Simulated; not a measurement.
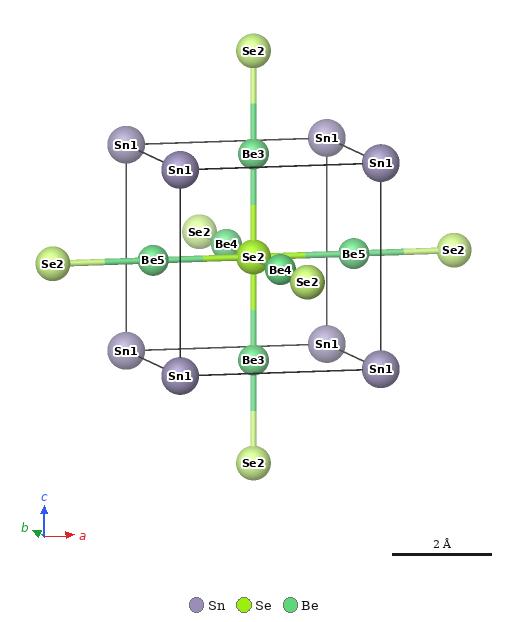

The input geometry (ball-and-stick view of the cell of the calculation, seen slightly off an axis; neighbours outside the cell are drawn fainter; atoms are numbered from 1 in the order of the input).

## Single-point calculation, with input and output: Be3SnSe

The run: single-point calculation of Be3SnSe (Pm-3m, 5 atoms in the cell). Method and program: DFT LDA, scalar-relativistic, plane waves, PAW, no spin polarisation.

It belongs to a series of runs on one base structure; here: volume × 0.936 of the coarse rest volume. Figures and captions count atoms from 1; the log counts them from 0 in places.

### Input
```yaml
crystal:
  lattice:
    - [4.2039, 0.0, 0.0]
    - [0.0, 4.2039, 0.0]
    - [0.0, 0.0, 4.2039]
  atoms:
    - { symbol: Sn, position: [0.0, 0.0, 0.0] }
    - { symbol: Se, position: [0.5, 0.5, 0.5] }
    - { symbol: Be, position: [0.5, 0.5, 0.0] }
    - { symbol: Be, position: [0.5, 0.0, 0.5] }
    - { symbol: Be, position: [0.0, 0.5, 0.5] }
basis:
  ecutwfc: 420
kpoints:
  mp_grid: { grid: [8, 8, 8] }
hamiltonian:
  xc: lda
scf:
  occupations: { method: fermi_dirac, width: 0.15 }
output:
  forces: true
  stress: true
  eigenvalues: true
```

Launched with:
```bash
dft run input.yaml --threads 1 --pin off --max-ram 1280MiB --backend cpu --events-out ev --progress --plain --runs-dir out
```

### The program's output
```
Engine: dft, x86_64-unknown-linux-gnu
Pseudopotentials: kind: paw
Pseudopotential: Sn, paw, valence charge 14, recommended cutoff 420 eV (normal), Sn.paw
Pseudopotential: Se, paw, valence charge 16, recommended cutoff 420 eV (normal), Se.paw
Pseudopotential: Be, paw, valence charge 2, recommended cutoff 420 eV (normal), Be.paw
Functional definition: SPW92
  exchange = slater_x
  correlation = pw_c
Crystal: 5 atoms, lattice volume = 74.295 Å³
Basis set: ecut = 420 eV, 1419 PW (Γ)
Bands: 23, of which v1, the nominal top of the filled ones, is band 18 counted from 1 (17 counted from 0)
Symmetry: 48 space group operations
Space group: Pm-3m (ITA 221), of the structure as read, at distance tolerance 4.2e-5 Å
k-points: 35 of 512
Non-local potential: Sn, projectors of the file, l = 0: 2, l = 1: 2, l = 2: 2, l = 3: 2
Non-local potential: Se, projectors of the file, l = 0: 2, l = 1: 2, l = 2: 3, l = 3: 1
Non-local potential: Be, projectors of the file, l = 0: 2, l = 1: 2, l = 2: 1
PAW form: soft (Blöchl's): semilocal exchange-correlation on the pseudo side does not see the compensation charge
PAW frozen core: Sn, regenerated for the run's functional, and the local potential with it (the file was generated under x = pbe(κ = 0.804, μ = 0.2195149727645171), c = pbe(β = 0.06672455060314922))
PAW frozen core: Se, regenerated for the run's functional, and the local potential with it (the file was generated under x = pbe(κ = 0.804, μ = 0.2195149727645171), c = pbe(β = 0.06672455060314922))
PAW frozen core: Be, regenerated for the run's functional, and the local potential with it (the file was generated under x = pbe(κ = 0.804, μ = 0.2195149727645171), c = pbe(β = 0.06672455060314922))
PAW one-centre angular grid: Sn, 590 points (default); XC on 64 Gauss nodes
PAW one-centre angular grid: Se, 590 points (default); XC on 64 Gauss nodes
PAW one-centre angular grid: Be, 110 points (default); XC on 64 Gauss nodes
Initial density: superposition of atomic densities (neutral atoms: chi_scale 0, normalization atom), corrected by the library's trained network
Initial wavefunctions: pseudopotential atomic-orbital guess
Functional: x = slater, c = lda
SCF iter   1: F=—  HF=-11523.534893 eV  |F-HF|=—  |Δ(HF+E_count)|=         —  Δρ=1.04e-2  dr2=1.78e-1  ethr=1.77e-3  ⟨swp⟩=6.0  Hψ=3825  notcnv=0
preconditioner: auto → Kerker (q_TF=auto, 2.418 Å⁻¹)  [metal: Δε(μ)=0.060 eV  Ē_g=14.352 eV  σ=0.150 eV  W_gap=0.10  n_scr=18 (ndim 8)  ℏωp=22.0 eV  f_vac=0.000  D(μ)=1.84/eV (n_scr^D=18)]
SCF iter   2: F=—  HF=-11523.498793 eV  |F-HF|=—  |Δ(HF+E_count)|=   3.61e-2  Δρ=5.84e-3  dr2=6.00e-2  ethr=4.93e-4  ⟨swp⟩=1.1  Hψ=1087  notcnv=0
SCF iter   3: F=—  HF=-11523.480544 eV  |F-HF|=—  |Δ(HF+E_count)|=   1.82e-2  Δρ=7.48e-4  dr2=9.00e-4  ethr=1.67e-4  ⟨swp⟩=2.0  Hψ=955  notcnv=0
SCF iter   4: F=—  HF=-11523.480155 eV  |F-HF|=—  |Δ(HF+E_count)|=   3.88e-4  Δρ=3.83e-4  dr2=1.12e-4  ethr=2.50e-6  ⟨swp⟩=2.0  Hψ=1459  notcnv=0
SCF iter   5: F=—  HF=-11523.480104 eV  |F-HF|=—  |Δ(HF+E_count)|=   5.15e-5  Δρ=7.51e-5  dr2=3.68e-6  ethr=3.12e-7  ⟨swp⟩=2.0  Hψ=1442  notcnv=0
SCF iter   6: F=—  HF=-11523.480102 eV  |F-HF|=—  |Δ(HF+E_count)|=   1.49e-6  Δρ=2.68e-5  dr2=5.80e-7  ethr=1.02e-8  ⟨swp⟩=2.0  Hψ=1430  notcnv=0
SCF iter   7: F=-11523.480102 eV  HF=-11523.480102 eV  |F-HF|=1.11e-8  |Δ(HF+E_count)|=   1.38e-7  Δρ=6.60e-6  dr2=3.89e-8  ethr=2.78e-10  ⟨swp⟩=6.3  Hψ=3456  notcnv=0
SCF 1 converged in 7 iterations: F = -11523.480102 eV  dr2 = 3.89e-8
  greatest PAW one-centre occupation: 1.000 electrons in one spin orbital (limit 2), on the Se atom at site 1 (counted from 0), in its partial waves of l = 2
```

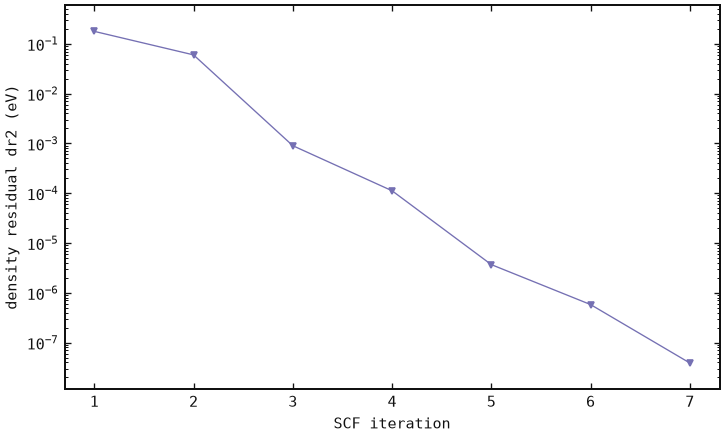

Convergence of the self-consistent field: density residual dr2 against the SCF iteration. The residual falls at every step.

```
SCF converged after 7 iterations
Free energy (F): -11523.480102 eV
Harris-Foulkes:  -11523.480102 eV  (|F-HF|=1.11e-8)
Internal energy: -11523.319073 eV  (E = F + TS)
E sigma→0 (E₀):  -11523.399588 eV
Entropy (-TS):   -0.161029 eV (-32.206 meV/atom)
Fermi energy:    10.044471 eV
--- Per-component energies (eV) ---
  E_band       = -448.158061
  E_kinetic    = 370.992609
  E_local      = -3534.423381  (includes V_loc(G=0)·N_el)
  E_nonlocal   = -602.877739
  E_hartree    = 1862.508864
  E_xc         = -541.924633
  E_vxc        = -260.443349  (∫ρ·V_xc dr)
  E_paw        = -5987.213104  (= ΣΔE_a)
  E_vpaw       = -146.427023  (= ΣTr[D̂ρ^β])
  E_aug_tail   = -0.000673  (compensation charges beyond the density's cutoff)
  E_ewald      = -3093.114139
  E_core_change = 2.733122  (= ΣΔE_core)
  E_smearing   = -0.161029  (= −TS)
  E_closure    = -0.000000  (closes the sum)
  Σ components = -11523.480102   (vs F -11523.480102, Δ=0.00e0)
--- Forces (eV/Å), atoms counted from 1 ---
  atom   1  Sn     0.00000000    -0.00000000    -0.00000000
  atom   2  Se     0.00000000    -0.00000000    -0.00000000
  atom   3  Be    -0.00000000    -0.00000000    -0.00000000
  atom   4  Be    -0.00000000    -0.00000000     0.00000000
  atom   5  Be     0.00000000     0.00000000     0.00000000
  max |Σ_I F_I| component: 2.91e-29 eV/Å
--- Stress (GPa, compression-positive) ---
        6.357393      -0.000000       0.000000
       -0.000000       6.357393       0.000000
        0.000000       0.000000       6.357393
  P = ⅓ Tr σ = 6.3574 GPa (63.574 kbar)
--- Band table (eV; the first three rows and the last of 35) ---
  k-point 0: bands = ["-39.7997", "-39.7997", "-39.7716", "-39.7716", "-39.7716", "-10.8442", "-10.8442", "-10.8407", "-10.8407", "-10.8407", "-6.6307", "2.0206", "2.6460", "2.6460", "2.6460", "9.0914", "9.0914", "10.4165", "10.4165", "10.4165", "13.3489", "13.3489", "13.3489"]
  k-point 1: bands = ["-39.7997", "-39.7997", "-39.7716", "-39.7716", "-39.7716", "-10.8441", "-10.8419", "-10.8419", "-10.8414", "-10.8407", "-6.6092", "1.4377", "2.7053", "2.7053", "3.2698", "8.8677", "9.1745", "10.2135", "10.2135", "10.4535", "12.9944", "13.0024", "13.0024"]
  k-point 2: bands = ["-39.7999", "-39.7997", "-39.7716", "-39.7716", "-39.7716", "-10.8447", "-10.8447", "-10.8440", "-10.8405", "-10.8346", "-6.5558", "0.7592", "2.8584", "2.8584", "4.1098", "8.0270", "9.4185", "9.6440", "9.6440", "11.1958", "12.2353", "12.8346", "12.8346"]
  k-point 34: bands = ["-39.8005", "-39.8005", "-39.7717", "-39.7717", "-39.7717", "-10.8557", "-10.8557", "-10.8557", "-10.8136", "-10.8136", "-6.3532", "2.6148", "2.6148", "2.6148", "3.8608", "5.5741", "5.5741", "5.5741", "13.2584", "13.2584", "15.4515", "15.4515", "15.4515"]
```

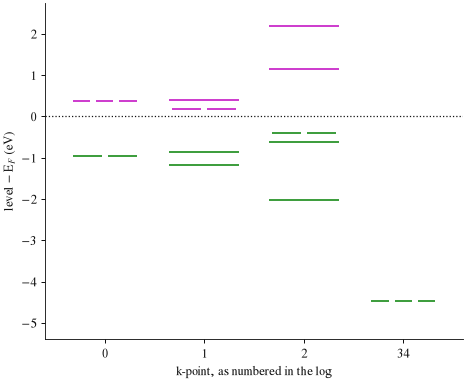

Kohn–Sham levels near the Fermi level (dotted) at the few k-points that the log prints; levels within 0.02 eV of each other stand side by side. The system is metallic on the full mesh.

### Results in brief

| quantity | value |
| --- | --- |
| outcome | converged |
| space group (tolerance 0.01 Å) | Pm-3m (221) |
| electrons treated | 36 |
| free energy | −11523.4801 eV |
| Fermi energy | 10.044 eV |
| gap on the k-point mesh | none (metallic) |
| pressure | 6.36 GPa |
| largest force (length of the vector) | under 0.001 eV/Å |
| hardware | 1 thread of an x86-64 CPU, shared host |
| wall time | 4 s |
| peak memory | 0.47 GiB |

### Remarks

Results for this metal are sensitive to the k-point mesh. The cell is under a pressure of 6.4 GPa at this level, so it is not at its equilibrium volume.
